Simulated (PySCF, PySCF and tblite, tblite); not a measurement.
# C₅H₁₃O₂S+: conformers and averaged spectra, part 2 of 4

PySCF and tblite. Atoms count from 0.

## (3) GFN2-xTB relaxation, conformer 3

Job settings and geometry (Å):

```
{"job": {"xc": "GFN2-xTB", "basis": "xTB", "kind": "relax"}, "charge": 1, "multiplicity": 1}
C      2.907100    -0.602500     0.671100
O      1.713000     0.153900     0.410100
C      1.118200    -0.247100    -0.797700
S     -0.457800     0.627400    -1.072100
C      0.053300     2.254300    -0.495600
C     -1.261700     0.101800     0.467300
O     -1.612300    -1.270000     0.373500
C     -2.869000    -1.467200    -0.241000
H      3.633100    -0.450900    -0.128300
H      2.659300    -1.664900     0.776200
H      3.331000    -0.251300     1.610000
H      0.908500    -1.323800    -0.809700
H      1.762700     0.010800    -1.628200
H     -0.812100     2.916000    -0.534300
H      0.445700     2.253500     0.517200
H      0.810400     2.646500    -1.174300
H     -2.137100     0.731200     0.652600
H     -0.584600     0.216100     1.322200
H     -3.072100    -2.543800    -0.277300
H     -3.663700    -0.995100     0.345700
H     -2.881000    -1.078100    -1.263800
```

The program printed:

```text
step      E/eV     max force
  0    -768.54669    2.189
  1    -768.64727    1.137
  2    -768.69305    0.637
  3    -768.71042    0.427
  4    -768.72283    0.193
  5    -768.72801    0.199
  6    -768.73423    0.213
  7    -768.73857    0.174
  8    -768.74252    0.153
  9    -768.74577    0.145
 10    -768.74864    0.158
 11    -768.75090    0.138
 12    -768.75254    0.083
 13    -768.75382    0.101
 14    -768.75504    0.108
 15    -768.75611    0.096
 16    -768.75684    0.046
 17    -768.75731    0.045
 18    -768.75771    0.049
 19    -768.75814    0.062
 20    -768.75855    0.050
 21    -768.75888    0.038
 22    -768.75888    0.038
 23    -768.75903    0.030
 24    -768.75942    0.035
 25    -768.75952    0.035
 26    -768.75983    0.026
 27    -768.76001    0.031
 28    -768.76030    0.045
 29    -768.76063    0.059
 30    -768.76101    0.060
 31    -768.76134    0.054
 32    -768.76166    0.054
 33    -768.76199    0.058
 34    -768.76230    0.056
 35    -768.76255    0.048
 36    -768.76275    0.044
 37    -768.76293    0.041
 38    -768.76312    0.036
 39    -768.76328    0.034
 40    -768.76344    0.041
 41    -768.76360    0.049
 42    -768.76378    0.049
 43    -768.76397    0.041
 44    -768.76413    0.038
 45    -768.76426    0.031
 46    -768.76437    0.033
 47    -768.76448    0.027
 48    -768.76457    0.032
 49    -768.76466    0.033
 50    -768.76476    0.025
 51    -768.76487    0.028
 52    -768.76497    0.022
 53    -768.76506    0.024
 54    -768.76515    0.027
 55    -768.76525    0.029
 56    -768.76540    0.038
 57    -768.76559    0.037
 58    -768.76580    0.040
 59    -768.76604    0.043
 60    -768.76628    0.037
 61    -768.76652    0.033
 62    -768.76673    0.035
 63    -768.76693    0.029
 64    -768.76711    0.031
 65    -768.76729    0.035
 66    -768.76746    0.050
 67    -768.76761    0.028
 68    -768.76775    0.016
 69    -768.76782    0.017
 70    -768.76786    0.015
 71    -768.76790    0.013
 72    -768.76792    0.010
 73    -768.76793    0.010
 74    -768.76794    0.009
 75    -768.76796    0.010
 76    -768.76797    0.013
 77    -768.76799    0.012
 78    -768.76802    0.012
 79    -768.76804    0.010
 80    -768.76806    0.014
 81    -768.76810    0.016
 82    -768.76813    0.015
 83    -768.76817    0.013
 84    -768.76819    0.012
 85    -768.76821    0.012
 86    -768.76823    0.012
 87    -768.76825    0.013
 88    -768.76827    0.011
 89    -768.76828    0.009
 90    -768.76830    0.012
 91    -768.76832    0.013
 92    -768.76835    0.015
 93    -768.76838    0.015
 94    -768.76841    0.014
 95    -768.76844    0.013
 96    -768.76847    0.015
 97    -768.76851    0.017
 98    -768.76854    0.015
 99    -768.76857    0.016
100    -768.76860    0.013
101    -768.76862    0.013
102    -768.76865    0.013
103    -768.76869    0.017
104    -768.76875    0.023
105    -768.76886    0.030
106    -768.76901    0.030
107    -768.76919    0.032
108    -768.76936    0.028
109    -768.76950    0.033
110    -768.76963    0.034
111    -768.76976    0.023
112    -768.76986    0.020
113    -768.76992    0.017
114    -768.76997    0.025
115    -768.77002    0.024
116    -768.77008    0.020
117    -768.77012    0.021
118    -768.77016    0.014
119    -768.77021    0.020
120    -768.77027    0.021
121    -768.77038    0.021
122    -768.77051    0.024
123    -768.77062    0.026
124    -768.77076    0.039
125    -768.77092    0.047
126    -768.77124    0.039
127    -768.77179    0.046
128    -768.77200    0.036
129    -768.77222    0.090
130    -768.77244    0.040
131    -768.77266    0.026
132    -768.77297    0.077
133    -768.77314    0.039
134    -768.77338    0.038
135    -768.77380    0.054
136    -768.77403    0.030
137    -768.77436    0.054
138    -768.77490    0.084
139    -768.77537    0.078
140    -768.77609    0.108
141    -768.77694    0.171
142    -768.77663    0.239
143    -768.78093    0.155
144    -768.78275    0.087
145    -768.78272    0.387
146    -768.78863    0.102
147    -768.79294    0.091
148    -768.79770    0.371
149    -768.80189    0.224
150    -768.80617    0.120
151    -768.80818    0.231
152    -768.81133    0.119
153    -768.81407    0.108
154    -768.81717    0.122
155    -768.81847    0.102
156    -768.81988    0.097
157    -768.82213    0.054
158    -768.82281    0.065
159    -768.82404    0.081
160    -768.82511    0.083
161    -768.82626    0.063
162    -768.82724    0.052
163    -768.82810    0.055
164    -768.82876    0.051
165    -768.82932    0.049
166    -768.82989    0.049
167    -768.83050    0.052
168    -768.83114    0.051
169    -768.83175    0.050
170    -768.83234    0.060
171    -768.83291    0.060
172    -768.83349    0.058
173    -768.83400    0.044
174    -768.83449    0.049
175    -768.83491    0.047
176    -768.83540    0.045
177    -768.83589    0.039
178    -768.83638    0.046
179    -768.83681    0.047
180    -768.83721    0.044
181    -768.83755    0.039
182    -768.83783    0.032
183    -768.83804    0.031
184    -768.83823    0.034
185    -768.83841    0.029
186    -768.83857    0.025
187    -768.83870    0.023
188    -768.83881    0.024
189    -768.83891    0.024
190    -768.83899    0.021
191    -768.83908    0.021
192    -768.83917    0.025
193    -768.83926    0.018
194    -768.83934    0.015
195    -768.83939    0.015
196    -768.83944    0.018
197    -768.83949    0.017
198    -768.83953    0.013
199    -768.83957    0.014
200    -768.83961    0.014
201    -768.83965    0.013
202    -768.83969    0.011
203    -768.83972    0.014
204    -768.83975    0.015
205    -768.83978    0.012
206    -768.83980    0.009
207    -768.83982    0.010
208    -768.83984    0.011
209    -768.83985    0.012
210    -768.83987    0.010
211    -768.83989    0.009
212    -768.83991    0.008
213    -768.83992    0.011
214    -768.83995    0.013
215    -768.83999    0.015
216    -768.84004    0.018
217    -768.84010    0.017
218    -768.84016    0.025
219    -768.84024    0.028
220    -768.84032    0.022
221    -768.84040    0.017
222    -768.84046    0.014
223    -768.84050    0.014
224    -768.84054    0.015
225    -768.84058    0.014
226    -768.84061    0.013
227    -768.84064    0.012
228    -768.84067    0.012
229    -768.84069    0.010
230    -768.84071    0.009
231    -768.84073    0.009
232    -768.84074    0.007
233    -768.84075    0.008
234    -768.84076    0.006
235    -768.84077    0.004
236    -768.84077    0.005
237    -768.84078    0.004
238    -768.84078    0.005
239    -768.84078    0.004
240    -768.84079    0.004
```

Gain 0.294 eV; displacement 0.74 Å root mean square.

**GFN2-xTB relaxation, conformer 4**

Job settings and geometry (Å):

```
{"job": {"xc": "GFN2-xTB", "basis": "xTB", "kind": "relax"}, "charge": 1, "multiplicity": 1}
C     -3.404700     0.035900    -0.324200
O     -2.408200     0.276700     0.638900
C     -1.117800     0.521900     0.071400
S     -0.308100    -1.038500    -0.288100
C      0.159000    -1.428300     1.428900
C      1.271000    -0.373000    -0.828700
O      1.746800     0.631100     0.058000
C      3.018900     1.133800    -0.338600
H     -3.176200    -0.841900    -0.932500
H     -3.544600     0.917400    -0.957200
H     -4.358100    -0.147500     0.199000
H     -0.557100     1.110700     0.790000
H     -1.225500     1.108100    -0.845600
H      0.597000    -0.567300     1.934200
H     -0.734600    -1.744400     1.965500
H      0.881600    -2.244000     1.424900
H      1.133000     0.052900    -1.822900
H      1.988700    -1.206200    -0.882300
H      2.945800     1.584500    -1.331100
H      3.327700     1.899200     0.376500
H      3.756500     0.335900    -0.336600
```

The program printed:

```text
step      E/eV     max force
  0    -768.47300    2.671
  1    -768.62402    1.362
  2    -768.67800    0.655
  3    -768.69388    0.384
  4    -768.70516    0.198
  5    -768.71024    0.226
  6    -768.71658    0.221
  7    -768.72096    0.152
  8    -768.72453    0.156
  9    -768.72732    0.142
 10    -768.72994    0.129
 11    -768.73211    0.114
 12    -768.73381    0.102
 13    -768.73518    0.108
 14    -768.73650    0.120
 15    -768.73782    0.118
 16    -768.73892    0.088
 17    -768.73968    0.066
 18    -768.74027    0.059
 19    -768.74087    0.086
 20    -768.74153    0.096
 21    -768.74218    0.073
 22    -768.74273    0.053
 23    -768.74324    0.059
 24    -768.74383    0.080
 25    -768.74455    0.089
 26    -768.74538    0.077
 27    -768.74630    0.076
 28    -768.74740    0.117
 29    -768.74891    0.166
 30    -768.75098    0.188
 31    -768.75316    0.157
 32    -768.75519    0.107
 33    -768.75698    0.098
 34    -768.75825    0.106
 35    -768.75902    0.101
 36    -768.75972    0.059
 37    -768.76028    0.046
 38    -768.76079    0.062
 39    -768.76113    0.060
 40    -768.76160    0.049
 41    -768.76207    0.060
 42    -768.76254    0.050
 43    -768.76291    0.041
 44    -768.76322    0.045
 45    -768.76359    0.045
 46    -768.76414    0.073
 47    -768.76495    0.068
 48    -768.76585    0.083
 49    -768.76673    0.067
 50    -768.76750    0.070
 51    -768.76819    0.073
 52    -768.76870    0.048
 53    -768.76905    0.045
 54    -768.76923    0.034
 55    -768.76923    0.034
 56    -768.76933    0.031
 57    -768.76957    0.038
 58    -768.76966    0.030
 59    -768.76982    0.036
 60    -768.76995    0.037
 61    -768.77016    0.042
 62    -768.77037    0.039
 63    -768.77055    0.034
 64    -768.77070    0.030
 65    -768.77085    0.032
 66    -768.77105    0.042
 67    -768.77131    0.046
 68    -768.77159    0.039
 69    -768.77184    0.034
 70    -768.77206    0.035
 71    -768.77226    0.035
 72    -768.77246    0.036
 73    -768.77266    0.037
 74    -768.77287    0.039
 75    -768.77310    0.040
 76    -768.77332    0.035
 77    -768.77350    0.026
 78    -768.77366    0.026
 79    -768.77381    0.034
 80    -768.77399    0.038
 81    -768.77419    0.035
 82    -768.77441    0.033
 83    -768.77465    0.039
 84    -768.77493    0.043
 85    -768.77525    0.043
 86    -768.77557    0.041
 87    -768.77584    0.039
 88    -768.77608    0.031
 89    -768.77631    0.037
 90    -768.77653    0.033
 91    -768.77673    0.031
 92    -768.77691    0.033
 93    -768.77709    0.031
 94    -768.77731    0.036
 95    -768.77754    0.030
 96    -768.77774    0.030
 97    -768.77791    0.033
 98    -768.77805    0.041
 99    -768.77817    0.032
100    -768.77826    0.021
101    -768.77832    0.017
102    -768.77837    0.024
103    -768.77843    0.027
104    -768.77849    0.019
105    -768.77855    0.020
106    -768.77862    0.022
107    -768.77870    0.026
108    -768.77880    0.029
109    -768.77894    0.031
110    -768.77909    0.032
111    -768.77924    0.029
112    -768.77938    0.033
113    -768.77952    0.030
114    -768.77970    0.033
115    -768.77994    0.038
116    -768.78022    0.037
117    -768.78045    0.029
118    -768.78056    0.028
119    -768.78063    0.024
120    -768.78067    0.018
121    -768.78072    0.015
122    -768.78074    0.010
123    -768.78076    0.008
124    -768.78077    0.006
125    -768.78077    0.007
126    -768.78078    0.010
127    -768.78080    0.010
128    -768.78082    0.011
129    -768.78083    0.010
130    -768.78085    0.009
131    -768.78087    0.011
132    -768.78088    0.009
133    -768.78089    0.007
134    -768.78089    0.006
135    -768.78090    0.006
136    -768.78091    0.006
137    -768.78091    0.010
138    -768.78093    0.011
139    -768.78094    0.012
140    -768.78096    0.011
141    -768.78098    0.009
142    -768.78099    0.009
143    -768.78100    0.010
144    -768.78101    0.009
145    -768.78103    0.010
146    -768.78104    0.010
147    -768.78105    0.006
148    -768.78106    0.005
149    -768.78106    0.005
150    -768.78106    0.005
151    -768.78107    0.005
152    -768.78107    0.006
153    -768.78108    0.007
154    -768.78109    0.011
155    -768.78111    0.017
156    -768.78113    0.016
157    -768.78115    0.011
158    -768.78117    0.011
159    -768.78119    0.011
160    -768.78120    0.013
161    -768.78122    0.011
162    -768.78123    0.008
163    -768.78124    0.008
164    -768.78125    0.007
165    -768.78125    0.006
166    -768.78126    0.004
```

Gain 0.308 eV; displacement 0.35 Å root mean square.

## (4) Shieldings, conformer 1: PBE0/pcSseg-1

Job settings and geometry (Å):

```
{"job": {"xc": "PBE0", "basis": "pcSseg-1", "kind": "nmr", "pop": true}, "charge": 1, "multiplicity": 1}
C     -2.883912     1.130016    -0.114713
O     -2.285677    -0.053554     0.400755
C     -0.980356     0.023727     0.707510
S      0.085766    -0.226167    -0.874705
C     -0.586338    -1.826259    -1.375069
C      1.708991    -0.751355     0.015967
O      2.062241     0.169085     0.928944
C      2.779290     1.298803     0.442323
H     -2.750734     1.965918     0.575050
H     -3.943121     0.911127    -0.223067
H     -2.458880     1.386741    -1.089486
H     -0.706443    -0.799274     1.368541
H     -0.645135     0.987606     1.104011
H     -0.231141    -2.052113    -2.375790
H     -0.286556    -2.602787    -0.678185
H     -1.670287    -1.729034    -1.381875
H      2.424704    -0.894908    -0.801054
H      1.472559    -1.691235     0.517002
H      2.156911     1.891438    -0.233955
H      3.039500     1.889819     1.316599
H      3.689700     0.989349    -0.074925
```

The program printed:

```text
coarse grid: 17288 points
cycle   1  E = -745.9260052553  dE =  1.119e+00  |g| = 7.229e-01  |ddm| = 3.810e+00
cycle   2  E = -745.7231547507  dE =  2.029e-01  |g| = 1.249e+00  |ddm| = 1.549e+00
cycle   3  E = -746.0234842751  dE = -3.003e-01  |g| = 9.847e-02  |ddm| = 1.103e+00
cycle   4  E = -746.0250631682  dE = -1.579e-03  |g| = 4.190e-02  |ddm| = 1.027e-01
cycle   5  E = -746.0254650533  dE = -4.019e-04  |g| = 1.183e-02  |ddm| = 4.320e-02
cycle   6  E = -746.0254995683  dE = -3.452e-05  |g| = 1.137e-03  |ddm| = 1.008e-02
cycle   7  E = -746.0254998342  dE = -2.659e-07  |g| = 6.294e-04  |ddm| = 1.806e-03
final grid: 160040 points
cycle   8  E = -746.0966899326  dE = -3.932e-05  |g| = 1.545e-02  |ddm| = 2.995e-02
cycle   9  E = -746.0966547701  dE =  3.516e-05  |g| = 2.094e-02  |ddm| = 2.089e-02
cycle  10  E = -746.0967360726  dE = -8.130e-05  |g| = 2.046e-03  |ddm| = 1.277e-02
cycle  11  E = -746.0967369448  dE = -8.722e-07  |g| = 2.289e-04  |ddm| = 1.776e-03
cycle  12  E = -746.0967369553  dE = -1.050e-08  |g| = 1.266e-04  |ddm| = 3.932e-04
cycle  13  E = -746.0967369593  dE = -3.946e-09  |g| = 2.205e-05  |ddm| = 1.393e-04
cycle  14  E = -746.0967369594  dE = -1.062e-10  |g| = 6.407e-06  |ddm| = 2.082e-05
converged SCF energy = -746.0967369594

GIAO shielding tensors (ppm)
atom      isotropic    diamagn.    paramagn.     s11        s22        s33       span
  0 C      123.806     247.389    -123.584     85.267    101.149    185.000     99.733
  1 O      292.659     394.061    -101.402    265.352    278.143    334.483     69.130
  2 C       89.803     254.086    -164.283     45.829     99.424    124.157     78.328
  3 S      458.166    1061.584    -603.418    300.373    528.446    545.678    245.304
  4 C      166.252     254.262     -88.010    147.360    157.998    193.397     46.037
  5 C       85.040     251.650    -166.610     35.067     93.122    126.931     91.864
  6 O      278.283     397.865    -119.581    230.864    268.080    335.907    105.043
  7 C      122.863     247.140    -124.277     84.962     99.408    184.220     99.259
  8 H       27.971      28.597      -0.627     24.798     25.114     34.001      9.203
  9 H       27.271      26.937       0.334     23.244     24.630     33.939     10.696
 10 H       28.143      30.872      -2.729     23.951     26.669     33.811      9.860
 11 H       26.306      32.868      -6.562     20.917     27.930     30.071      9.154
 12 H       26.342      33.841      -7.499     20.811     28.352     29.864      9.053
 13 H       28.944      29.149      -0.205     23.389     25.618     37.826     14.438
 14 H       29.691      31.002      -1.310     24.838     27.409     36.827     11.989
 15 H       28.561      30.555      -1.994     22.648     27.656     35.381     12.733
 16 H       26.085      31.432      -5.347     21.167     26.526     30.562      9.394
 17 H       26.314      31.703      -5.389     21.280     28.379     29.282      8.003
 18 H       28.069      31.476      -3.407     23.852     27.009     33.346      9.494
 19 H       27.282      27.779      -0.497     23.533     24.682     33.630     10.097
 20 H       27.903      27.330       0.573     24.506     25.274     33.928      9.422
```

It took 45 s on 1 thread of Arm Neoverse V1, shared host; peak memory 0.97 GiB.

This run: HOMO -12.43 eV, LUMO -4.90 eV.

The fields below are evaluated on a grid from the run's orbitals.

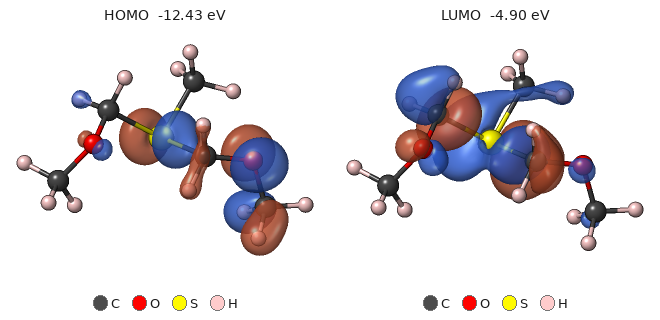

PBE0/pcSseg-1 orbitals near the gap, drawn at the value that encloses 70 % of each; the two colours are the two signs.

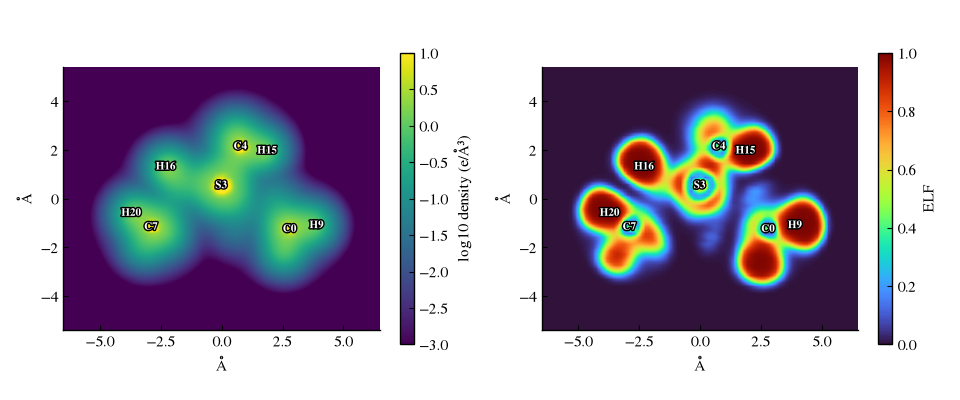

Density (left) and ELF (right) in a plane through or near 8 of the atoms.

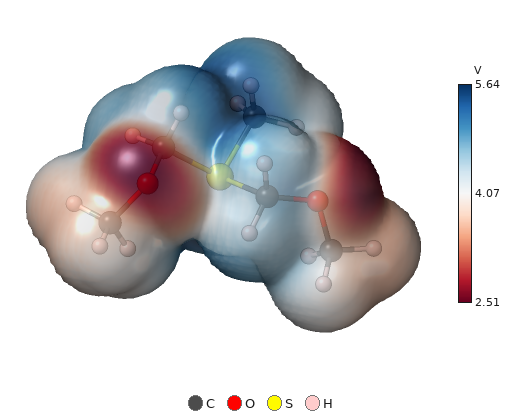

The potential that a unit positive charge feels on the 0.002 e/bohr³ surface, from 2.51 V near O1 to 5.64 V near H16.

## (5) Shieldings, conformer 2: PBE0/pcSseg-1

Job settings and geometry (Å):

```
{"job": {"xc": "PBE0", "basis": "pcSseg-1", "kind": "nmr", "pop": false}, "charge": 1, "multiplicity": 1}
C     -3.279367     0.708300     0.146550
O     -2.487921    -0.285189    -0.496481
C     -1.543700    -0.872128     0.251182
S      0.048892     0.236234     0.317288
C      0.014870     0.930263    -1.348892
C      1.406180    -1.107619     0.026944
O      2.476786    -0.552944    -0.560781
C      3.389371     0.128832     0.292668
H     -3.775232     0.297958     1.028143
H     -4.024543     1.018925    -0.581243
H     -2.665614     1.565367     0.437395
H     -1.230786    -1.803996    -0.219921
H     -1.797299    -1.009485     1.306543
H     -0.049372     2.011413    -1.266633
H      0.938843     0.651634    -1.851579
H     -0.856630     0.543692    -1.873708
H      0.957078    -1.832102    -0.653569
H      1.580088    -1.525049     1.023771
H      2.920752     1.014233     0.731259
H      3.744430    -0.529837     1.087588
H      4.224252     0.428441    -0.335728
```

The program printed:

```text
coarse grid: 17288 points
cycle   1  E = -745.9264064456  dE =  1.123e+00  |g| = 7.179e-01  |ddm| = 3.812e+00
cycle   2  E = -745.7086263100  dE =  2.178e-01  |g| = 1.274e+00  |ddm| = 1.552e+00
cycle   3  E = -746.0228884570  dE = -3.143e-01  |g| = 9.656e-02  |ddm| = 1.116e+00
cycle   4  E = -746.0244981999  dE = -1.610e-03  |g| = 3.561e-02  |ddm| = 9.499e-02
cycle   5  E = -746.0247688450  dE = -2.706e-04  |g| = 1.327e-02  |ddm| = 3.946e-02
cycle   6  E = -746.0248127599  dE = -4.391e-05  |g| = 1.398e-03  |ddm| = 1.177e-02
cycle   7  E = -746.0248132436  dE = -4.838e-07  |g| = 5.402e-04  |ddm| = 2.108e-03
final grid: 160040 points
cycle   8  E = -746.0952823159  dE = -3.564e-05  |g| = 1.477e-02  |ddm| = 2.941e-02
cycle   9  E = -746.0952504072  dE =  3.191e-05  |g| = 2.002e-02  |ddm| = 1.959e-02
cycle  10  E = -746.0953239417  dE = -7.353e-05  |g| = 2.037e-03  |ddm| = 1.184e-02
cycle  11  E = -746.0953248136  dE = -8.719e-07  |g| = 1.954e-04  |ddm| = 1.739e-03
cycle  12  E = -746.0953248211  dE = -7.458e-09  |g| = 1.192e-04  |ddm| = 3.543e-04
cycle  13  E = -746.0953248245  dE = -3.453e-09  |g| = 1.824e-05  |ddm| = 1.247e-04
cycle  14  E = -746.0953248246  dE = -7.026e-11  |g| = 6.634e-06  |ddm| = 1.801e-05
converged SCF energy = -746.0953248246

GIAO shielding tensors (ppm)
atom      isotropic    diamagn.    paramagn.     s11        s22        s33       span
  0 C      123.459     247.144    -123.686     85.513     99.547    185.316     99.803
  1 O      285.270     395.012    -109.742    257.196    262.817    335.796     78.600
  2 C       93.267     252.853    -159.586     50.063    104.388    125.350     75.287
  3 S      450.909    1062.022    -611.113    273.320    518.489    560.919    287.599
  4 C      174.081     256.575     -82.494    159.151    165.279    197.814     38.663
  5 C       90.716     253.430    -162.714     44.400    102.534    125.213     80.812
  6 O      285.186     395.007    -109.821    254.676    269.265    331.615     76.939
  7 C      123.790     247.070    -123.280     85.552    100.631    185.188     99.635
  8 H       27.878      27.238       0.640     24.400     24.991     34.242      9.841
  9 H       27.280      26.834       0.446     23.337     24.435     34.069     10.733
 10 H       28.340      31.121      -2.781     23.970     26.939     34.109     10.139
 11 H       26.787      31.844      -5.057     20.563     28.312     31.486     10.923
 12 H       26.343      32.342      -5.999     21.411     26.459     31.160      9.749
 13 H       29.346      31.204      -1.858     24.170     25.485     38.382     14.211
 14 H       28.812      31.829      -3.017     22.462     28.430     35.545     13.084
 15 H       28.811      32.094      -3.283     22.863     28.428     35.142     12.279
 16 H       26.691      32.198      -5.507     20.758     28.280     31.037     10.279
 17 H       26.390      32.617      -6.227     21.434     26.692     31.044      9.610
 18 H       28.139      30.966      -2.827     23.753     26.795     33.868     10.115
 19 H       27.941      27.409       0.533     24.573     25.040     34.212      9.639
 20 H       27.275      26.745       0.530     23.252     24.568     34.005     10.753
```

Wall time 31 s (1 thread of Arm Neoverse V1, shared host); peak memory 0.95 GiB.

In short: HOMO -12.51 eV, LUMO -5.02 eV.

[end of part 2 of 4]
